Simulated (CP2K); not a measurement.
# NEXAFS of 3-formylthiophene from linear-response TDDFT, part 2 of 2

Aim: the absorption lines of gas-phase 3-formylthiophene (S L₂,₃ edge), atom by atom, and how they depend on functional, basis and the core-level correction.

CP2K 2026.2; core excitations of 3-formylthiophene by linear-response TDDFT with core-valence separation.

So far. Step 2 (Relaxing the start structure): The optimisation converged. Bond lengths (Å): O1–C2 1.228, C2–C3 1.468, C3–C4 1.431, C3–C7 1.388, C4–C5 1.370, C5–S6 1.728, S6–C7 1.705, C–H 1.086 to 1.118. Step 4 (GW2X correction, S L₂,₃ edge): The lowest line over the strength cut lies at 167.08 eV, against 164.14 eV (PBEh(45%), aug-cc-pVDZ).

**5. Another functional, S L₂,₃ edge**

Level of this step: core excitations by linear-response TDDFT with core-valence separation, all-electron GAPW, BHandHLYP, spin-orbit coupling (CP2K).

Changed: functional from PBEh(45%) to BHandHLYP.

Contents of run.inp:

```
&GLOBAL
  PROJECT mol
  RUN_TYPE ENERGY
  PRINT_LEVEL LOW
  PREFERRED_DIAG_LIBRARY SCALAPACK
&END GLOBAL
&FORCE_EVAL
  &DFT
    BASIS_SET_FILE_NAME EMSL_BASIS_SETS
    POTENTIAL_FILE_NAME POTENTIAL
    AUTO_BASIS RI_XAS MEDIUM
    CHARGE 0
    &MGRID
      CUTOFF 300
      REL_CUTOFF 50
      NGRIDS 5
    &END MGRID
    &QS
      METHOD GAPW
    &END QS
    &POISSON
      PERIODIC NONE
      PSOLVER WAVELET
    &END POISSON
    &SCF
      SCF_GUESS ATOMIC
      EPS_SCF 1.0E-07
      MAX_SCF 60
    &END SCF
    &RELATIVISTIC
      METHOD ZORA
      ZORA_TYPE MP
      TRANSFORMATION ATOM
    &END RELATIVISTIC
    &XC
      &XC_FUNCTIONAL
        &HYB_GGA_XC_BHANDHLYP
        &END HYB_GGA_XC_BHANDHLYP
      &END XC_FUNCTIONAL
      &HF
        FRACTION 0.5
        &MEMORY
          MAX_MEMORY 4800
        &END MEMORY
      &END HF
    &END XC
    &XAS_TDP
      &DONOR_STATES
        DEFINE_EXCITED BY_INDEX
        ATOM_LIST 6
        STATE_TYPES 2p
        N_SEARCH 11
        LOCALIZE
      &END DONOR_STATES
      TAMM_DANCOFF T
      N_EXCITED 16
      EXCITATIONS RCS_SINGLET
      EXCITATIONS RCS_TRIPLET
      SOC
      GRID S 150 200
      &KERNEL
        RI_REGION 3
        &XC_FUNCTIONAL
          &HYB_GGA_XC_BHANDHLYP
          &END HYB_GGA_XC_BHANDHLYP
        &END XC_FUNCTIONAL
        &EXACT_EXCHANGE
          FRACTION 0.5
        &END EXACT_EXCHANGE
      &END KERNEL
    &END XAS_TDP
    &LOCALIZE
    &END LOCALIZE
  &END DFT
  &SUBSYS
    &CELL
      ABC 14 14 14
      PERIODIC NONE
    &END CELL
    &TOPOLOGY
      &CENTER_COORDINATES
      &END CENTER_COORDINATES
    &END TOPOLOGY
    &COORD
      O    -2.393160   -1.220121    0.390791
      C    -1.859509   -0.132471    0.187668
      C    -0.415152    0.075554    0.027357
      C     0.585361   -0.944691    0.101941
      C     1.848506   -0.450528   -0.092618
      S     1.829273    1.254776   -0.368970
      C     0.131746    1.325978   -0.225595
      H    -2.476967    0.796253    0.109538
      H     0.352815   -1.989449    0.292135
      H     2.793652   -0.985086   -0.092594
      H    -0.396565    2.269785   -0.329653
    &END COORD
    &KIND O
      BASIS_SET aug-cc-pVDZ
      POTENTIAL ALL
    &END KIND
    &KIND C
      BASIS_SET aug-cc-pVDZ
      POTENTIAL ALL
    &END KIND
    &KIND S
      BASIS_SET aug-cc-pVDZ
      POTENTIAL ALL
    &END KIND
    &KIND H
      BASIS_SET aug-cc-pVDZ
      POTENTIAL ALL
    &END KIND
  &END SUBSYS
&END FORCE_EVAL
```

Command:

```bash
$ OMP_NUM_THREADS=2 cp2k.psmp -i run.inp -o run.out
```

Numbers of over 12 decimals in the logs are rounded to 6 here.

What it wrote:

```text
 [... SCF ...]
 Total energy:                                              -667.913983
 [...]
  # Start of calculations for donor state of type 2p for atom   6 of kind S
    The following localized MO(s) have been associated with the donor state(s)
    based on the overlap with the components of a minimal STO basis:
                                             Spin   MO index     overlap(sum)
                                                1          9          1.56449
[...]
1        11      1.000
    Calculations done:
    First singlet XAS excitation energy (eV):                165.877573
    First triplet XAS excitation energy (eV):                162.251367
    First SOC XAS excitation energy (eV):                    162.194616
  !===========================================================================!
  !     End of TDDFPT driven X-rays absorption spectroscopy calculations      !
  !===========================================================================!
 ENERGY| Total FORCE_EVAL ( QS ) energy [hartree]           -667.913983
```

Wall time 1.8 min (2 threads of Arm Neoverse V1, shared host); peak memory 2.4 GiB; 3.1 min of CPU time.

The lowest line over the strength cut lies at 165.78 eV, against 164.14 eV (PBEh(45%), aug-cc-pVDZ).

**6. GW2X on another functional, S L₂,₃ edge**

Changed: functional from PBEh(45%) to BHandHLYP and GW2X switched on. The orbitals of the earlier run with this functional and basis are copied in, so most of the SCF is skipped.

Contents of run.inp:

```
&GLOBAL
  PROJECT mol
  RUN_TYPE ENERGY
  PRINT_LEVEL LOW
  PREFERRED_DIAG_LIBRARY SCALAPACK
&END GLOBAL
&FORCE_EVAL
  &DFT
    BASIS_SET_FILE_NAME EMSL_BASIS_SETS
    POTENTIAL_FILE_NAME POTENTIAL
    AUTO_BASIS RI_XAS MEDIUM
    CHARGE 0
    &MGRID
      CUTOFF 300
      REL_CUTOFF 50
      NGRIDS 5
    &END MGRID
    &QS
      METHOD GAPW
    &END QS
    &POISSON
      PERIODIC NONE
      PSOLVER WAVELET
    &END POISSON
    &SCF
      SCF_GUESS RESTART
      EPS_SCF 1.0E-07
      MAX_SCF 60
    &END SCF
    &RELATIVISTIC
      METHOD ZORA
      ZORA_TYPE MP
      TRANSFORMATION ATOM
    &END RELATIVISTIC
    &XC
      &XC_FUNCTIONAL
        &HYB_GGA_XC_BHANDHLYP
        &END HYB_GGA_XC_BHANDHLYP
      &END XC_FUNCTIONAL
      &HF
        FRACTION 0.5
        &MEMORY
          MAX_MEMORY 4800
        &END MEMORY
      &END HF
    &END XC
    &XAS_TDP
      &DONOR_STATES
        DEFINE_EXCITED BY_INDEX
        ATOM_LIST 6
        STATE_TYPES 2p
        N_SEARCH 11
        LOCALIZE
      &END DONOR_STATES
      TAMM_DANCOFF T
      N_EXCITED 16
      EXCITATIONS RCS_SINGLET
      EXCITATIONS RCS_TRIPLET
      SOC
      GRID S 150 200
      &KERNEL
        RI_REGION 3
        &XC_FUNCTIONAL
          &HYB_GGA_XC_BHANDHLYP
          &END HYB_GGA_XC_BHANDHLYP
        &END XC_FUNCTIONAL
        &EXACT_EXCHANGE
          FRACTION 0.5
        &END EXACT_EXCHANGE
      &END KERNEL
      &GW2X
      &END GW2X
    &END XAS_TDP
    &LOCALIZE
    &END LOCALIZE
  &END DFT
  &SUBSYS
    &CELL
      ABC 14 14 14
      PERIODIC NONE
    &END CELL
    &TOPOLOGY
      &CENTER_COORDINATES
      &END CENTER_COORDINATES
    &END TOPOLOGY
    &COORD
      O    -2.393160   -1.220121    0.390791
      C    -1.859509   -0.132471    0.187668
      C    -0.415152    0.075554    0.027357
      C     0.585361   -0.944691    0.101941
      C     1.848506   -0.450528   -0.092618
      S     1.829273    1.254776   -0.368970
      C     0.131746    1.325978   -0.225595
      H    -2.476967    0.796253    0.109538
      H     0.352815   -1.989449    0.292135
      H     2.793652   -0.985086   -0.092594
      H    -0.396565    2.269785   -0.329653
    &END COORD
    &KIND O
      BASIS_SET aug-cc-pVDZ
      POTENTIAL ALL
    &END KIND
    &KIND C
      BASIS_SET aug-cc-pVDZ
      POTENTIAL ALL
    &END KIND
    &KIND S
      BASIS_SET aug-cc-pVDZ
      POTENTIAL ALL
    &END KIND
    &KIND H
      BASIS_SET aug-cc-pVDZ
      POTENTIAL ALL
    &END KIND
  &END SUBSYS
&END FORCE_EVAL
```

What it wrote:

```text
 [... SCF ...]
 Total energy:                                              -667.913983
 [...]
  # Start of calculations for donor state of type 2p for atom   6 of kind S
    The following localized MO(s) have been associated with the donor state(s)
    based on the overlap with the components of a minimal STO basis:
                                             Spin   MO index     overlap(sum)
                                                1          9          1.56449
[...]
First SOC XAS excitation energy (eV):                    163.745346
    Ionization potentials for XPS (GW2X + SOC):              172.925877
                                                             171.857248
                                                             171.768686
  !===========================================================================!
  !     End of TDDFPT driven X-rays absorption spectroscopy calculations      !
  !===========================================================================!
 ENERGY| Total FORCE_EVAL ( QS ) energy [hartree]           -665.761912
```

The job ended after 36 s (2 threads; peak memory 2.5 GiB; 62 s of CPU time).

The closing ENERGY line (-665.762 Ha) differs from the SCF total energy (-667.914 Ha); it is printed after the GW2X step and isn't used here.

The lowest line over the strength cut lies at 167.36 eV, against 164.14 eV (PBEh(45%), aug-cc-pVDZ).

Core ionisation energies at this level: S6 171.77/171.86/172.93 eV; the 2p½ level lies 1.11 eV above the 2p3/2 pair.

**7. Another basis, S L₂,₃ edge**

Changed: basis from aug-cc-pVDZ to aug-pc-1.

Contents of run.inp:

```
&GLOBAL
  PROJECT mol
  RUN_TYPE ENERGY
  PRINT_LEVEL LOW
  PREFERRED_DIAG_LIBRARY SCALAPACK
&END GLOBAL
&FORCE_EVAL
  &DFT
    BASIS_SET_FILE_NAME EMSL_BASIS_SETS
    POTENTIAL_FILE_NAME POTENTIAL
    AUTO_BASIS RI_XAS MEDIUM
    CHARGE 0
    &MGRID
      CUTOFF 300
      REL_CUTOFF 50
      NGRIDS 5
    &END MGRID
    &QS
      METHOD GAPW
    &END QS
    &POISSON
      PERIODIC NONE
      PSOLVER WAVELET
    &END POISSON
    &SCF
      SCF_GUESS ATOMIC
      EPS_SCF 1.0E-07
      MAX_SCF 60
    &END SCF
    &RELATIVISTIC
      METHOD ZORA
      ZORA_TYPE MP
      TRANSFORMATION ATOM
    &END RELATIVISTIC
    &XC
      &XC_FUNCTIONAL
        &HYB_GGA_XC_PBEH
          _BETA 0.45
        &END HYB_GGA_XC_PBEH
      &END XC_FUNCTIONAL
      &HF
        FRACTION 0.45
        &MEMORY
          MAX_MEMORY 4800
        &END MEMORY
      &END HF
    &END XC
    &XAS_TDP
      &DONOR_STATES
        DEFINE_EXCITED BY_INDEX
        ATOM_LIST 6
        STATE_TYPES 2p
        N_SEARCH 11
        LOCALIZE
      &END DONOR_STATES
      TAMM_DANCOFF T
      N_EXCITED 16
      EXCITATIONS RCS_SINGLET
      EXCITATIONS RCS_TRIPLET
      SOC
      GRID S 150 200
      &KERNEL
        RI_REGION 3
        &XC_FUNCTIONAL
          &HYB_GGA_XC_PBEH
            _BETA 0.45
          &END HYB_GGA_XC_PBEH
        &END XC_FUNCTIONAL
        &EXACT_EXCHANGE
          FRACTION 0.45
        &END EXACT_EXCHANGE
      &END KERNEL
    &END XAS_TDP
    &LOCALIZE
    &END LOCALIZE
  &END DFT
  &SUBSYS
    &CELL
      ABC 14 14 14
      PERIODIC NONE
    &END CELL
    &TOPOLOGY
      &CENTER_COORDINATES
      &END CENTER_COORDINATES
    &END TOPOLOGY
    &COORD
      O    -2.393160   -1.220121    0.390791
      C    -1.859509   -0.132471    0.187668
      C    -0.415152    0.075554    0.027357
      C     0.585361   -0.944691    0.101941
      C     1.848506   -0.450528   -0.092618
      S     1.829273    1.254776   -0.368970
      C     0.131746    1.325978   -0.225595
      H    -2.476967    0.796253    0.109538
      H     0.352815   -1.989449    0.292135
      H     2.793652   -0.985086   -0.092594
      H    -0.396565    2.269785   -0.329653
    &END COORD
    &KIND O
      BASIS_SET aug-pc-1
      POTENTIAL ALL
    &END KIND
    &KIND C
      BASIS_SET aug-pc-1
      POTENTIAL ALL
    &END KIND
    &KIND S
      BASIS_SET aug-pc-1
      POTENTIAL ALL
    &END KIND
    &KIND H
      BASIS_SET aug-pc-1
      POTENTIAL ALL
    &END KIND
  &END SUBSYS
&END FORCE_EVAL
```

What it wrote:

```text
 [... SCF ...]
 Total energy:                                              -667.610442
 [...]
  # Start of calculations for donor state of type 2p for atom   6 of kind S
    The following localized MO(s) have been associated with the donor state(s)
    based on the overlap with the components of a minimal STO basis:
                                             Spin   MO index     overlap(sum)
                                                1          9          1.56570
[...]
1        11      1.000
    Calculations done:
    First singlet XAS excitation energy (eV):                164.007695
    First triplet XAS excitation energy (eV):                163.711730
    First SOC XAS excitation energy (eV):                    163.395385
  !===========================================================================!
  !     End of TDDFPT driven X-rays absorption spectroscopy calculations      !
  !===========================================================================!
 ENERGY| Total FORCE_EVAL ( QS ) energy [hartree]           -667.610442
```

The job ended after 1.7 min (2 threads; peak memory 2.4 GiB; 3 min of CPU time).

The lowest line over the strength cut lies at 163.60 eV, against 164.14 eV (PBEh(45%), aug-cc-pVDZ).

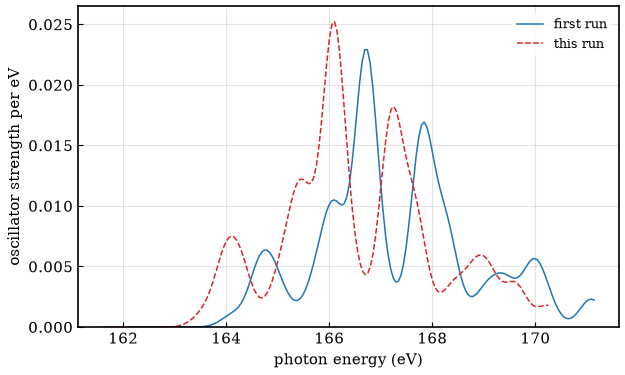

This run beside the first.

**8. A changed run, S L₂,₃ edge**

In this try the input is made faulty on purpose, to show what that does.

Contents of run.inp:

```
&GLOBAL
  PROJECT mol
  RUN_TYPE ENERGY
  PRINT_LEVEL LOW
  PREFERRED_DIAG_LIBRARY SCALAPACK
&END GLOBAL
&FORCE_EVAL
  &DFT
    BASIS_SET_FILE_NAME EMSL_BASIS_SETS
    POTENTIAL_FILE_NAME POTENTIAL
    AUTO_BASIS RI_XAS MEDIUM
    CHARGE 0
    &MGRID
      CUTOFF 300
      REL_CUTOFF 50
      NGRIDS 5
    &END MGRID
    &QS
      METHOD GAPW
    &END QS
    &POISSON
      PERIODIC NONE
      PSOLVER WAVELET
    &END POISSON
    &SCF
      SCF_GUESS RESTART
      EPS_SCF 1.0E-07
      MAX_SCF 60
    &END SCF
    &RELATIVISTIC
      METHOD ZORA
      ZORA_TYPE MP
      TRANSFORMATION ATOM
    &END RELATIVISTIC
    &XC
      &XC_FUNCTIONAL
        &HYB_GGA_XC_PBEH
          _BETA 0.45
        &END HYB_GGA_XC_PBEH
      &END XC_FUNCTIONAL
      &HF
        FRACTION 0.45
        &MEMORY
          MAX_MEMORY 4800
        &END MEMORY
      &END HF
    &END XC
    &XAS_TDP
      &DONOR_STATES
        DEFINE_EXCITED BY_INDEX
        ATOM_LIST 6
        STATE_TYPES 2p
        N_SEARCH 11
        LOCALIZE
      &END DONOR_STATES
      TAMM_DANCOFF T
      N_EXCITED 2
      EXCITATIONS RCS_SINGLET
      EXCITATIONS RCS_TRIPLET
      SOC
      GRID S 150 200
      &KERNEL
        RI_REGION 3
        &XC_FUNCTIONAL
          &HYB_GGA_XC_PBEH
            _BETA 0.45
          &END HYB_GGA_XC_PBEH
        &END XC_FUNCTIONAL
        &EXACT_EXCHANGE
          FRACTION 0.45
        &END EXACT_EXCHANGE
      &END KERNEL
    &END XAS_TDP
    &LOCALIZE
    &END LOCALIZE
  &END DFT
  &SUBSYS
    &CELL
      ABC 14 14 14
      PERIODIC NONE
    &END CELL
    &TOPOLOGY
      &CENTER_COORDINATES
      &END CENTER_COORDINATES
    &END TOPOLOGY
    &COORD
      O    -2.393160   -1.220121    0.390791
      C    -1.859509   -0.132471    0.187668
      C    -0.415152    0.075554    0.027357
      C     0.585361   -0.944691    0.101941
      C     1.848506   -0.450528   -0.092618
      S     1.829273    1.254776   -0.368970
      C     0.131746    1.325978   -0.225595
      H    -2.476967    0.796253    0.109538
      H     0.352815   -1.989449    0.292135
      H     2.793652   -0.985086   -0.092594
      H    -0.396565    2.269785   -0.329653
    &END COORD
    &KIND O
      BASIS_SET aug-cc-pVDZ
      POTENTIAL ALL
    &END KIND
    &KIND C
      BASIS_SET aug-cc-pVDZ
      POTENTIAL ALL
    &END KIND
    &KIND S
      BASIS_SET aug-cc-pVDZ
      POTENTIAL ALL
    &END KIND
    &KIND H
      BASIS_SET aug-cc-pVDZ
      POTENTIAL ALL
    &END KIND
  &END SUBSYS
&END FORCE_EVAL
```

What it wrote:

```text
 [... SCF ...]
 Total energy:                                              -667.674512
 [...]
  # Start of calculations for donor state of type 2p for atom   6 of kind S
    The following localized MO(s) have been associated with the donor state(s)
    based on the overlap with the components of a minimal STO basis:
                                             Spin   MO index     overlap(sum)
                                                1          9          1.56930
[...]
1        11      1.000
    Calculations done:
    First singlet XAS excitation energy (eV):                164.527205
    First triplet XAS excitation energy (eV):                164.287390
    First SOC XAS excitation energy (eV):                    163.964423
  !===========================================================================!
  !     End of TDDFPT driven X-rays absorption spectroscopy calculations      !
  !===========================================================================!
 ENERGY| Total FORCE_EVAL ( QS ) energy [hartree]           -667.674512
```

Wall time 33 s (2 threads); peak memory 2.4 GiB.

The input has a fault: far too few excited states. The lowest line over the strength cut lies at 164.14 eV, against 164.14 eV (PBEh(45%), aug-cc-pVDZ).

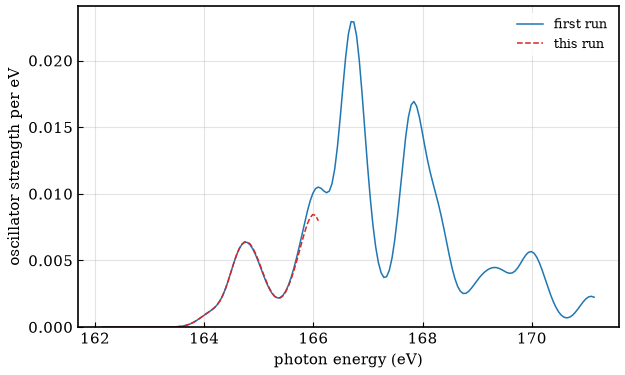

This run beside the first.

**9. The S L₂,₃ edge level by level**

```
           level  exact exchange (%)  S6 (eV)
       PBEh(45%)                  45    164.7
       BHandHLYP                  50    165.8
PBEh(45%) + GW2X                  45    167.7
BHandHLYP + GW2X                  50    167.4
```

First maxima of the broadened partial spectra.

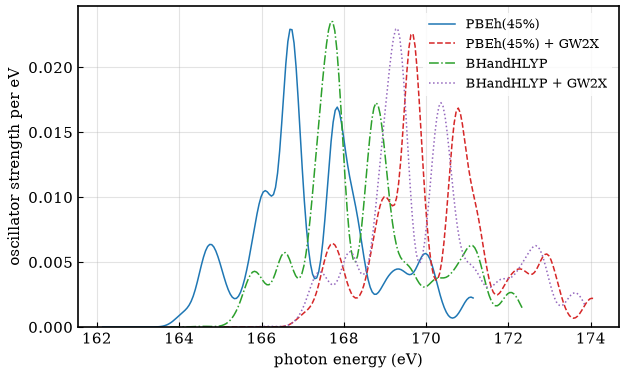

The spectrum at each level.

**10. Outcome**

```
S L₂,₃ edge, leading lines, PBEh(45%) + GW2X : S6 167.61 eV
```

Lines are vertical, at one geometry, with no vibrational structure. GW2X ionisation energies and lines can be off by 1 to 2 eV either way, and a good line position may hide errors that cancel. Rydberg lines, and the discretised continuum above threshold, depend on the basis and the box.

[Banner, clock and machine lines of the logs are left out without a mark of their own.]

[Logs are printed without paths, hosts, clocks, repeated set-up lines and the standing remarks that a program may print on its own settings, such as how far it seeks lower states.]

[Hosts, paths, dates, database ids (printed as entryN), source tags and the programs' standing remarks are cut or masked in the printed files.]
